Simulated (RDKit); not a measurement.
## Single-point calculation, with input and output: CH₃FOSi

- system: CH₃FOSi, SMILES FC1O[SiH2]1
- method: UFF (RDKit 2026.09.1)

The geometry comes from this level: GFN2-xTB.

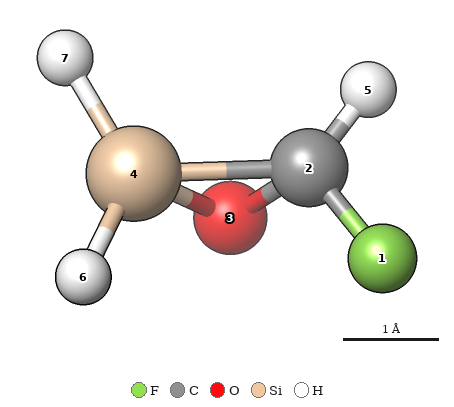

The structure (ball-and-stick view, seen at a tilt; atoms are numbered from 1 in the order of the input). Bond lengths as drawn: C–F 1.36 Å, C–H 1.08 Å, C–O 1.43 Å, C–Si 1.85 Å, H–Si 1.44 to 1.45 Å and O–Si 1.65 Å.

### Input file (job.py)
```python
import json
import numpy as np
from rdkit import Chem
from rdkit.Chem import AllChem
from rdkit.Chem import rdDetermineBonds

mol = Chem.MolFromXYZFile("mol.xyz")
rdDetermineBonds.DetermineBonds(mol, charge=0)
print("perceived SMILES:", Chem.MolToSmiles(Chem.RemoveHs(mol)))
symbols = [a.GetSymbol() for a in mol.GetAtoms()]
start = mol.GetConformer().GetPositions().copy()

ff = AllChem.UFFGetMoleculeForceField(mol)
e = ff.CalcEnergy()
g = np.array(ff.CalcGrad()).reshape(-1, 3)
print(f"UFF energy {e:.5f} kcal/mol, gradient norm {np.linalg.norm(g):.4f} kcal/mol/angstrom")
json.dump(dict(symbols=symbols, start=start.tolist(), energy=e, gradient=g.tolist()), open("results.json", "w"))
```

### File mol.xyz
```
7

F     -0.100650    -1.456450     1.284790
C      0.497550    -0.458590     0.583770
O      0.442050    -0.678890    -0.829790
Si    -0.509420     0.638940    -0.518680
H      1.505390    -0.312120     0.954420
H     -1.928500     0.375990    -0.558690
H      0.093570     1.891110    -0.915820
```

Machine: 1 thread of Intel Xeon (Sapphire Rapids), 64 GiB of memory available, shared host.

Command:
```bash
python job.py
```

### What the program printed
```
perceived SMILES: F[C@H]1O[SiH2]1
UFF energy 241.58794 kcal/mol, gradient norm 140.3865 kcal/mol/angstrom
```

### Summary

```csv
quantity,value
outcome,converged
total energy,0.384995 hartree
largest force,4.091 eV/Å
peak memory,0.073 GiB
```

Timing: the RDKit run behind this (7 atoms in its input) took 0.16 s of wall time on one thread of Intel Xeon Platinum 8488C (Sapphire Rapids). The machine was shared, so the time is rough.
